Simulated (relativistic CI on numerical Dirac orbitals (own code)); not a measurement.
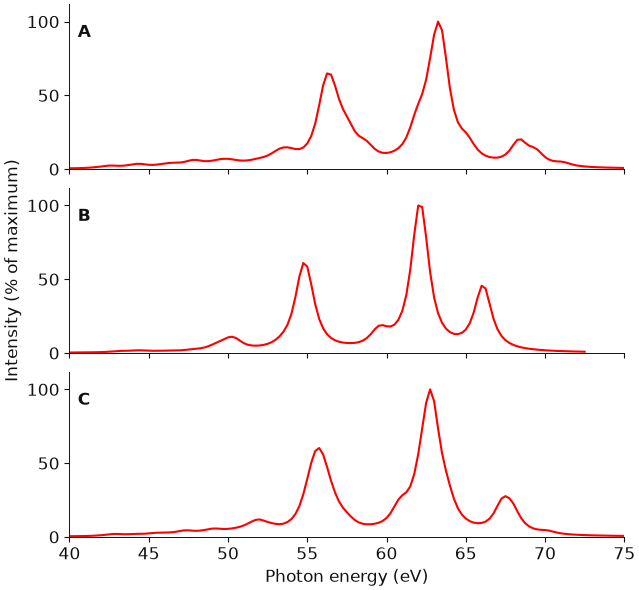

M₂,₃ X-ray absorption of Cr V (Cr⁴⁺), [Ar] 3d², in 3 environments. Multiplet model: relativistic Dirac–Coulomb–Breit theory, one configuration a step, Slater integrals scaled by 1, 80 K, Voigt broadening (Lorentzian 1.2 eV, Gaussian 0.3 eV full widths), computed with a radial Dirac CI code.

(1) a field of D3d symmetry with 10Dq = 28,950, Dσ = 760, Dτ = 110 cm⁻¹
(2) a field of Td symmetry with 10Dq = −5,350 cm⁻¹
(3) a field of D3d symmetry with 10Dq = 19,500, Dσ = −360, Dτ = 290 cm⁻¹

### Which panel belongs to which field?

A is (1), maxima at 49.9 eV (7), 53.6 eV (15), 56.4 eV (65), 63.3 eV (100) and 68.4 eV (20); B is (2), maxima at 50.2 eV (11), 54.8 eV (61), 59.7 eV (19), 62.1 eV (100) and 66.1 eV (46); C is (3), maxima at 51.9 eV (12), 55.7 eV (60), 62.8 eV (100) and 67.5 eV (28) (heights in % of each maximum). The ground-state spin is S = 1.00 in all.

Caveat: free-ion energies, so absolute edge positions are off by a few eV from solids; core and valence shell share one n, so the strongest features autoionise and are far broader and can lie several eV off in experiment.
